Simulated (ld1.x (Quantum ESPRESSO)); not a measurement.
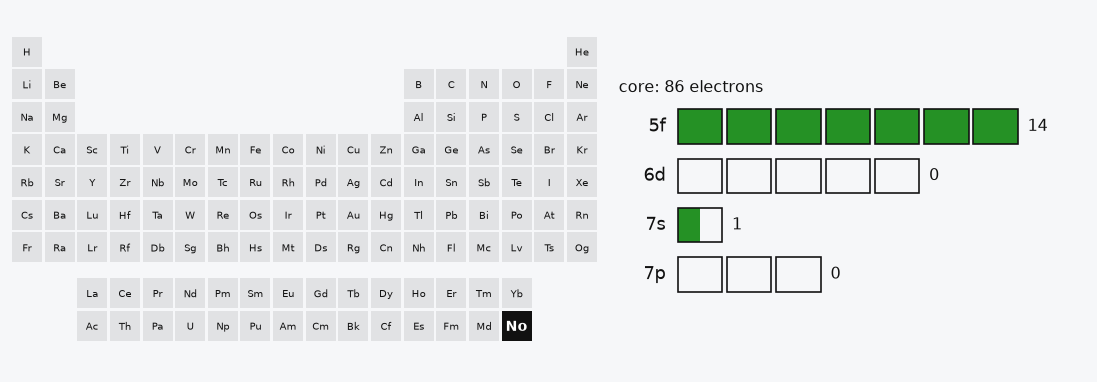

Left, the place of nobelium in the periodic table; right, the valence shells of the reference configuration: a box for each of the 2l + 1 orbitals, shaded by the share of the shell that is filled, with the electron count at the right.

**Run report: No, pseudopotential generation (part 1 of 2)**

- system: nobelium (No, Z = 102), core [Rn], reference valence 5f14 6d0 7s1 7p0 (an ion of charge +1), valence charge 16.
- method: PAW potential, PBE, fully relativistic, made with ld1.x (Quantum ESPRESSO) 7.5

## The program's output
```
     Program LD1 v.7.5
     --------------------------- All-electron run ----------------------------

     No
     dirac relativistic calculation

     atomic number is102.00
     dft =PBE   lsd =0 sic =0 latt =0  beta=0.20 tr2=1.0E-14
     Exchange-correlation= PBE
                           (   1   4   3   4   0   0   0)
     mesh =1299 r(mesh) =  99.48702 a.u. xmin = -7.00 dx = 0.01250
     1 Ry =  13.60569312 eV, c = 137.03599908

     n l j   nl                  e(Ry)          e(Ha)          e(eV)
     Spin orbit split results
     1 0 0.5 1S 1( 2.00)    -11025.2534     -5512.6267   -150006.2146
     2 0 0.5 2S 1( 2.00)     -2144.9108     -1072.4554    -29182.9987
     2 1 0.5 2P 1( 2.00)     -2073.1659     -1036.5829    -28206.8590
     2 1 1.5 2P 1( 4.00)     -1595.4330      -797.7165    -21706.9722
     3 0 0.5 3S 1( 2.00)      -558.5474      -279.2737     -7599.4249
     3 1 0.5 3P 1( 2.00)      -526.2873      -263.1437     -7160.5040
     3 1 1.5 3P 1( 4.00)      -413.2395      -206.6197     -5622.4095
     4 0 0.5 4S 1( 2.00)      -150.5868       -75.2934     -2048.8374
     4 1 0.5 4P 1( 2.00)      -135.6922       -67.8461     -1846.1866
     4 1 1.5 4P 1( 4.00)      -104.7303       -52.3651     -1424.9283
     3 2 1.5 3D 1( 4.00)      -365.0249      -182.5125     -4966.4172
     3 2 2.5 3D 1( 6.00)      -343.7134      -171.8567     -4676.4591
     5 0 0.5 5S 1( 2.00)       -35.1321       -17.5661      -477.9966
     5 1 0.5 5P 1( 2.00)       -28.9449       -14.4724      -393.8154
     5 1 1.5 5P 1( 4.00)       -20.7961       -10.3980      -282.9453
     4 2 1.5 4D 1( 4.00)       -81.9805       -40.9902     -1115.4012
     4 2 2.5 4D 1( 6.00)       -76.5655       -38.2828     -1041.7273
     6 0 0.5 6S 1( 2.00)        -5.1908        -2.5954       -70.6238
     5 2 1.5 5D 1( 4.00)       -11.9392        -5.9696      -162.4406
     5 2 2.5 5D 1( 6.00)       -10.7476        -5.3738      -146.2283
     4 3 2.5 4F 1( 6.00)       -46.5866       -23.2933      -633.8436
     4 3 3.5 4F 1( 8.00)       -45.0647       -22.5324      -613.1369
     6 1 0.5 6P 1( 2.00)        -3.3546        -1.6773       -45.6419
     6 1 1.5 6P 1( 4.00)        -2.1390        -1.0695       -29.1024
     5 3 2.5 5F 1( 6.00)        -1.0226        -0.5113       -13.9130
     5 3 3.5 5F 1( 8.00)        -0.8511        -0.4256       -11.5799
     6 2 1.5 6D 1( 0.00)        -0.4709        -0.2355        -6.4075
     6 2 2.5 6D 1( 0.00)        -0.4258        -0.2129        -5.7929
     7 0 0.5 7S 1( 1.00)        -0.7212        -0.3606        -9.8126
     7 1 0.5 7P 1( 0.00)        -0.4484        -0.2242        -6.1006
     7 1 1.5 7P 1( 0.00)        -0.3606        -0.1803        -4.9060
     Averaged results
     1 0     1S 1( 2.00)    -11025.2534     -5512.6267   -150006.2146
     2 0     2S 1( 2.00)     -2144.9108     -1072.4554    -29182.9987
     2 1     2P 1( 6.00)     -1754.6773      -877.3387    -23873.6012
     3 0     3S 1( 2.00)      -558.5474      -279.2737     -7599.4249
     3 1     3P 1( 6.00)      -450.9221      -225.4610     -6135.1076
     4 0     4S 1( 2.00)      -150.5868       -75.2934     -2048.8374
     4 1     4P 1( 6.00)      -115.0509       -57.5255     -1565.3477
     3 2     3D 1(10.00)      -352.2380      -176.1190     -4792.4423
     5 0     5S 1( 2.00)       -35.1321       -17.5661      -477.9966
     5 1     5P 1( 6.00)       -23.5124       -11.7562      -319.9020
     4 2     4D 1(10.00)       -78.7315       -39.3658     -1071.1969
     6 0     6S 1( 2.00)        -5.1908        -2.5954       -70.6238
     5 2     5D 1(10.00)       -11.2242        -5.6121      -152.7132
     4 3     4F 1(14.00)       -45.7170       -22.8585      -622.0112
     6 1     6P 1( 6.00)        -2.5442        -1.2721       -34.6156
     5 3     5F 1(14.00)        -0.9246        -0.4623       -12.5798
     6 2     6D 1( 0.00)        -0.4438        -0.2219        -6.0387
     7 0     7S 1( 1.00)        -0.7212        -0.3606        -9.8126
     7 1     7P 1( 0.00)        -0.3899        -0.1949        -5.3042

     final scf error:  2.4E-15 reached in  35 iterations

     Etot =  -73623.656248 Ry,  -36811.828124 Ha,-1001700.873497 eV

     Ekin =   97073.436315 Ry,   48536.718158 Ha, 1320751.384900 eV
     Encl = -196518.284232 Ry,  -98259.142116 Ha,-2673767.468317 eV
     Eh   =   26989.341369 Ry,   13494.670684 Ha,  367208.696256 eV
     Exc  =   -1168.149700 Ry,    -584.074850 Ha,  -15893.486336 eV

     normalization and overlap integrals

     s(1S/1S) =  1.000000  <r> =   0.0116  <r2> =    0.0002  r(max) =   0.0066
     s(2S/2S) =  1.000000  <r> =   0.0477  <r2> =    0.0028  r(max) =   0.0408
     s(2P/2P) =  1.000000  <r> =   0.0380  <r2> =    0.0019  r(max) =   0.0291
     s(2P/2P) =  1.000000  <r> =   0.0497  <r2> =    0.0030  r(max) =   0.0388
     s(3S/3S) =  1.000000  <r> =   0.1251  <r2> =    0.0181  r(max) =   0.1165
     s(3P/3P) =  1.000000  <r> =   0.1168  <r2> =    0.0161  r(max) =   0.1081
     s(3P/3P) =  1.000000  <r> =   0.1377  <r2> =    0.0221  r(max) =   0.1271
     s(4S/4S) =  1.000000  <r> =   0.2695  <r2> =    0.0822  r(max) =   0.2592
     s(4P/4P) =  1.000000  <r> =   0.2665  <r2> =    0.0810  r(max) =   0.2528
     s(4P/4P) =  1.000000  <r> =   0.3060  <r2> =    0.1064  r(max) =   0.2938
     s(3D/3D) =  1.000000  <r> =   0.1180  <r2> =    0.0164  r(max) =   0.0978
     s(3D/3D) =  1.000000  <r> =   0.1240  <r2> =    0.0179  r(max) =   0.1028
     s(5S/5S) =  1.000000  <r> =   0.5454  <r2> =    0.3329  r(max) =   0.5221
     s(5P/5P) =  1.000000  <r> =   0.5611  <r2> =    0.3539  r(max) =   0.5353
     s(5P/5P) =  1.000000  <r> =   0.6439  <r2> =    0.4657  r(max) =   0.6065
     s(4D/4D) =  1.000000  <r> =   0.2991  <r2> =    0.1031  r(max) =   0.2794
     s(4D/4D) =  1.000000  <r> =   0.3103  <r2> =    0.1107  r(max) =   0.2901
     s(6S/6S) =  1.000000  <r> =   1.2070  <r2> =    1.6310  r(max) =   1.0915
     s(5D/5D) =  1.000000  <r> =   0.7009  <r2> =    0.5582  r(max) =   0.6457
     s(5D/5D) =  1.000000  <r> =   0.7290  <r2> =    0.6040  r(max) =   0.6620
     s(4F/4F) =  1.000000  <r> =   0.2921  <r2> =    0.0990  r(max) =   0.2405
     s(4F/4F) =  1.000000  <r> =   0.2974  <r2> =    0.1025  r(max) =   0.2435
     s(6P/6P) =  1.000000  <r> =   1.3476  <r2> =    2.0497  r(max) =   1.1913
     s(6P/6P) =  1.000000  <r> =   1.6472  <r2> =    3.0750  r(max) =   1.4191
     s(5F/5F) =  1.000000  <r> =   1.0356  <r2> =    1.3304  r(max) =   0.7788
     s(5F/5F) =  1.000000  <r> =   1.0808  <r2> =    1.4665  r(max) =   0.7985
     s(6D/6D) =  1.000000  <r> =   2.9226  <r2> =   10.2901  r(max) =   2.1171
     s(6D/6D) =  1.000000  <r> =   3.1702  <r2> =   12.0907  r(max) =   2.3106
     s(7S/7S) =  1.000000  <r> =   3.4107  <r2> =   13.1025  r(max) =   2.9301
     s(7P/7P) =  1.000000  <r> =   4.3108  <r2> =   21.0034  r(max) =   3.6694
     s(7P/7P) =  1.000000  <r> =   5.0954  <r2> =   29.1773  r(max) =   4.4261

     ------------------------ End of All-electron run ------------------------

     --------------------- Generating PAW atomic setup --------------------

      Generating local potential from pseudized AE potential:
      Matching radius rcloc =   1.5500

      Local pseudo, rcloc= 1.568 Estimated cut-off energy=    10.11 Ry

      Computing core charge for nlcc:

       r > 1.30 : true rho core
      Core charge pseudized with two Bessel functions
      Integrated core pseudo-charge :  16.63

     Fully relativistic calculation: |psi|^2

     Wfc 7S LC norm =  0.99995116 SC norm =  0.00004812 missing  0.00000072
     Speed at rcutus      0.344 a.u.,  v/c =  0.002507,  (v/c)^2 =  0.00000629

     Wfc 7P LC norm =  0.99997087 SC norm =  0.00002897 missing  0.00000016
     Speed at rcutus      0.323 a.u.,  v/c =  0.002354,  (v/c)^2 =  0.00000554

     Wfc 7P LC norm =  0.99997811 SC norm =  0.00001979 missing  0.00000210
     Speed at rcutus      0.328 a.u.,  v/c =  0.002396,  (v/c)^2 =  0.00000574

     Wfc 6D LC norm =  0.99993274 SC norm =  0.00006724 missing  0.00000002
     Speed at rcutus      0.308 a.u.,  v/c =  0.002246,  (v/c)^2 =  0.00000505

     Wfc 6D LC norm =  0.99994455 SC norm =  0.00005418 missing  0.00000128
     Speed at rcutus      0.338 a.u.,  v/c =  0.002469,  (v/c)^2 =  0.00000609

     Wfc 5F LC norm =  0.99941716 SC norm =  0.00058284 missing  0.00000000
     Speed at rcutus      2.000 a.u.,  v/c =  0.014593,  (v/c)^2 =  0.00021295

     Wfc 5F LC norm =  0.99945284 SC norm =  0.00054715 missing  0.00000001
     Speed at rcutus      2.058 a.u.,  v/c =  0.015021,  (v/c)^2 =  0.00022563
      Wfc-us  7S rcutus= 3.320  Estimated cut-off energy=     4.23 Ry
      Wfc-us  7S rcutus= 3.320  Estimated cut-off energy=     7.25 Ry
      Wfc-us  7P rcutus= 3.955  Estimated cut-off energy=     4.86 Ry
      Wfc-us  7P rcutus= 3.955  Estimated cut-off energy=     4.64 Ry
      Wfc-us  7P rcutus= 3.955  Estimated cut-off energy=     6.34 Ry
      Wfc-us  7P rcutus= 3.955  Estimated cut-off energy=     5.32 Ry
      Wfc-us  6D rcutus= 3.579  Estimated cut-off energy=     9.04 Ry
      Wfc-us  6D rcutus= 3.579  Estimated cut-off energy=     8.97 Ry
      Wfc-us  6D rcutus= 3.579  Estimated cut-off energy=    16.78 Ry
      Wfc-us  6D rcutus= 3.579  Estimated cut-off energy=    16.45 Ry
      Wfc-us  5F rcutus= 1.252  Estimated cut-off energy=   100.98 Ry
      Wfc-us  5F rcutus= 1.252  Estimated cut-off energy=   100.70 Ry
      Wfc-us  5F rcutus= 1.252  Estimated cut-off energy=   103.49 Ry
      Wfc-us  5F rcutus= 1.252  Estimated cut-off energy=   102.12 Ry

     Required augmentation: BESSEL   radius:    1.050000
     Suggested rho cutoff for augmentation: 139.88 Ry

     Estimated PAW energy =-1313.148954 Ryd

     The PAW screened D coefficients
     1.92629     1.87971     0.00000     0.00000     0.00000     0.00000
     0.00000     0.00000     0.00000     0.00000     0.00000     0.00000
     0.00000     0.00000
     1.87971     1.87365     0.00000     0.00000     0.00000     0.00000
     0.00000     0.00000     0.00000     0.00000     0.00000     0.00000
     0.00000     0.00000
     0.00000     0.00000     0.45964     0.00000     1.09200     0.00000
     0.00000     0.00000     0.00000     0.00000     0.00000     0.00000
     0.00000     0.00000
     0.00000     0.00000     0.00000     0.16796     0.00000     0.69656
     0.00000     0.00000     0.00000     0.00000     0.00000     0.00000
     0.00000     0.00000
     0.00000     0.00000     1.09200     0.00000     2.89964     0.00000
     0.00000     0.00000     0.00000     0.00000     0.00000     0.00000
     0.00000     0.00000
     0.00000     0.00000     0.00000     0.69656     0.00000     3.58518
     0.00000     0.00000     0.00000     0.00000     0.00000     0.00000
     0.00000     0.00000
     0.00000     0.00000     0.00000     0.00000     0.00000     0.00000
    -0.07878     0.00000     0.39507     0.00000     0.00000     0.00000
     0.00000     0.00000
     0.00000     0.00000     0.00000     0.00000     0.00000     0.00000
     0.00000    -0.01854     0.00000     0.32777     0.00000     0.00000
     0.00000     0.00000
     0.00000     0.00000     0.00000     0.00000     0.00000     0.00000
     0.39507     0.00000     0.44965     0.00000     0.00000     0.00000
     0.00000     0.00000
     0.00000     0.00000     0.00000     0.00000     0.00000     0.00000
     0.00000     0.32777     0.00000     0.39823     0.00000     0.00000
     0.00000     0.00000
     0.00000     0.00000     0.00000     0.00000     0.00000     0.00000
     0.00000     0.00000     0.00000     0.00000    -4.56412     0.00000
    -2.64906     0.00000
     0.00000     0.00000     0.00000     0.00000     0.00000     0.00000
     0.00000     0.00000     0.00000     0.00000     0.00000    -4.28741
     0.00000    -2.53505
     0.00000     0.00000     0.00000     0.00000     0.00000     0.00000
     0.00000     0.00000     0.00000     0.00000    -2.64906     0.00000
    -1.53654     0.00000
     0.00000     0.00000     0.00000     0.00000     0.00000     0.00000
     0.00000     0.00000     0.00000     0.00000     0.00000    -2.53505
     0.00000    -1.49843

     The PAW descreened D coefficients (US)
    -5.50403    -5.03498     0.00000     0.00000     0.00000     0.00000
     0.00000     0.00000     0.00000     0.00000     0.00000     0.00000
     0.00000     0.00000
    -5.03498    -4.60535     0.00000     0.00000     0.00000     0.00000
     0.00000     0.00000     0.00000     0.00000     0.00000     0.00000
     0.00000     0.00000
     0.00000     0.00000    -3.18484     0.00000    -6.79346     0.00000
     0.00000     0.00000     0.00000     0.00000     0.00000     0.00000
     0.00000     0.00000
     0.00000     0.00000     0.00000    -0.67834     0.00000    -5.13468
     0.00000     0.00000     0.00000     0.00000     0.00000     0.00000
     0.00000     0.00000
     0.00000     0.00000    -6.79346     0.00000   -18.15753     0.00000
     0.00000     0.00000     0.00000     0.00000     0.00000     0.00000
     0.00000     0.00000
     0.00000     0.00000     0.00000    -5.13468     0.00000   -29.30196
     0.00000     0.00000     0.00000     0.00000     0.00000     0.00000
     0.00000     0.00000
     0.00000     0.00000     0.00000     0.00000     0.00000     0.00000
     6.50711     0.00000    -2.97405     0.00000     0.00000     0.00000
     0.00000     0.00000
     0.00000     0.00000     0.00000     0.00000     0.00000     0.00000
     0.00000     4.67961     0.00000    -1.73896     0.00000     0.00000
     0.00000     0.00000
     0.00000     0.00000     0.00000     0.00000     0.00000     0.00000
    -2.97405     0.00000   -13.76438     0.00000     0.00000     0.00000
     0.00000     0.00000
     0.00000     0.00000     0.00000     0.00000     0.00000     0.00000
     0.00000    -1.73896     0.00000    -9.26061     0.00000     0.00000
     0.00000     0.00000
     0.00000     0.00000     0.00000     0.00000     0.00000     0.00000
     0.00000     0.00000     0.00000     0.00000     1.31580     0.00000
     0.90017     0.00000
     0.00000     0.00000     0.00000     0.00000     0.00000     0.00000
     0.00000     0.00000     0.00000     0.00000     0.00000     0.98064
     0.00000     0.66053
     0.00000     0.00000     0.00000     0.00000     0.00000     0.00000
     0.00000     0.00000     0.00000     0.00000     0.90017     0.00000
     0.61905     0.00000
     0.00000     0.00000     0.00000     0.00000     0.00000     0.00000
     0.00000     0.00000     0.00000     0.00000     0.00000     0.66053
     0.00000     0.43914

     ------------------- End of pseudopotential generation -------------------

     --------------------------- All-electron run ----------------------------

     No
     dirac relativistic calculation

     atomic number is102.00
     dft = SLA  PW   PBX  PBC   lsd =0 sic =0 latt =0  beta=0.20 tr2=1.0E-14
     Exchange-correlation=  SLA  PW   PBX  PBC
                           (   1   4   3   4   0   0   0)
     mesh =1299 r(mesh) =  99.48702 a.u. xmin = -7.00 dx = 0.01250
     1 Ry =  13.60569312 eV, c = 137.03599908

     n l j   nl                  e(Ry)          e(Ha)          e(eV)
     Spin orbit split results
     1 0 0.5 1S 1( 2.00)    -11025.2534     -5512.6267   -150006.2146
     2 0 0.5 2S 1( 2.00)     -2144.9108     -1072.4554    -29182.9987
     2 1 0.5 2P 1( 2.00)     -2073.1659     -1036.5829    -28206.8590
     2 1 1.5 2P 1( 4.00)     -1595.4330      -797.7165    -21706.9722
     3 0 0.5 3S 1( 2.00)      -558.5474      -279.2737     -7599.4249
     3 1 0.5 3P 1( 2.00)      -526.2873      -263.1437     -7160.5040
     3 1 1.5 3P 1( 4.00)      -413.2395      -206.6197     -5622.4095
     4 0 0.5 4S 1( 2.00)      -150.5868       -75.2934     -2048.8374
     4 1 0.5 4P 1( 2.00)      -135.6922       -67.8461     -1846.1866
     4 1 1.5 4P 1( 4.00)      -104.7303       -52.3651     -1424.9283
     3 2 1.5 3D 1( 4.00)      -365.0249      -182.5125     -4966.4172
     3 2 2.5 3D 1( 6.00)      -343.7134      -171.8567     -4676.4591
     5 0 0.5 5S 1( 2.00)       -35.1321       -17.5661      -477.9966
     5 1 0.5 5P 1( 2.00)       -28.9449       -14.4724      -393.8154
     5 1 1.5 5P 1( 4.00)       -20.7961       -10.3980      -282.9453
     4 2 1.5 4D 1( 4.00)       -81.9805       -40.9902     -1115.4012
     4 2 2.5 4D 1( 6.00)       -76.5655       -38.2828     -1041.7273
     6 0 0.5 6S 1( 2.00)        -5.1908        -2.5954       -70.6238
     5 2 1.5 5D 1( 4.00)       -11.9392        -5.9696      -162.4406
     5 2 2.5 5D 1( 6.00)       -10.7476        -5.3738      -146.2283
     4 3 2.5 4F 1( 6.00)       -46.5866       -23.2933      -633.8436
     4 3 3.5 4F 1( 8.00)       -45.0647       -22.5324      -613.1369
     6 1 0.5 6P 1( 2.00)        -3.3546        -1.6773       -45.6419
     6 1 1.5 6P 1( 4.00)        -2.1390        -1.0695       -29.1024
     5 3 2.5 5F 1( 6.00)        -1.0226        -0.5113       -13.9130
     5 3 3.5 5F 1( 8.00)        -0.8511        -0.4256       -11.5799
     6 2 1.5 6D 1( 0.00)        -0.4709        -0.2355        -6.4075
     6 2 2.5 6D 1( 0.00)        -0.4258        -0.2129        -5.7929
     7 0 0.5 7S 1( 1.00)        -0.7212        -0.3606        -9.8126
     7 1 0.5 7P 1( 0.00)        -0.4484        -0.2242        -6.1006
     7 1 1.5 7P 1( 0.00)        -0.3606        -0.1803        -4.9060
     Averaged results
     1 0     1S 1( 2.00)    -11025.2534     -5512.6267   -150006.2146
     2 0     2S 1( 2.00)     -2144.9108     -1072.4554    -29182.9987
     2 1     2P 1( 6.00)     -1754.6773      -877.3387    -23873.6012
     3 0     3S 1( 2.00)      -558.5474      -279.2737     -7599.4249
     3 1     3P 1( 6.00)      -450.9221      -225.4610     -6135.1076
     4 0     4S 1( 2.00)      -150.5868       -75.2934     -2048.8374
     4 1     4P 1( 6.00)      -115.0509       -57.5255     -1565.3477
     3 2     3D 1(10.00)      -352.2380      -176.1190     -4792.4423
     5 0     5S 1( 2.00)       -35.1321       -17.5661      -477.9966
     5 1     5P 1( 6.00)       -23.5124       -11.7562      -319.9020
     4 2     4D 1(10.00)       -78.7315       -39.3658     -1071.1969
     6 0     6S 1( 2.00)        -5.1908        -2.5954       -70.6238
     5 2     5D 1(10.00)       -11.2242        -5.6121      -152.7132
     4 3     4F 1(14.00)       -45.7170       -22.8585      -622.0112
     6 1     6P 1( 6.00)        -2.5442        -1.2721       -34.6156
     5 3     5F 1(14.00)        -0.9246        -0.4623       -12.5798
     6 2     6D 1( 0.00)        -0.4438        -0.2219        -6.0387
     7 0     7S 1( 1.00)        -0.7212        -0.3606        -9.8126
     7 1     7P 1( 0.00)        -0.3899        -0.1949        -5.3042

     final scf error:  2.4E-15 reached in  35 iterations

     Etot =  -73623.656248 Ry,  -36811.828124 Ha,-1001700.873497 eV

     Ekin =   97073.436315 Ry,   48536.718158 Ha, 1320751.384900 eV
     Encl = -196518.284232 Ry,  -98259.142116 Ha,-2673767.468317 eV
     Eh   =   26989.341369 Ry,   13494.670684 Ha,  367208.696256 eV
     Exc  =   -1168.149700 Ry,    -584.074850 Ha,  -15893.486336 eV

     normalization and overlap integrals
```

(Continued in part 2.) Outcome of the run: generated.

Time and hardware: the calculation behind this needed 18 s of wall time on one thread (processor not recorded).
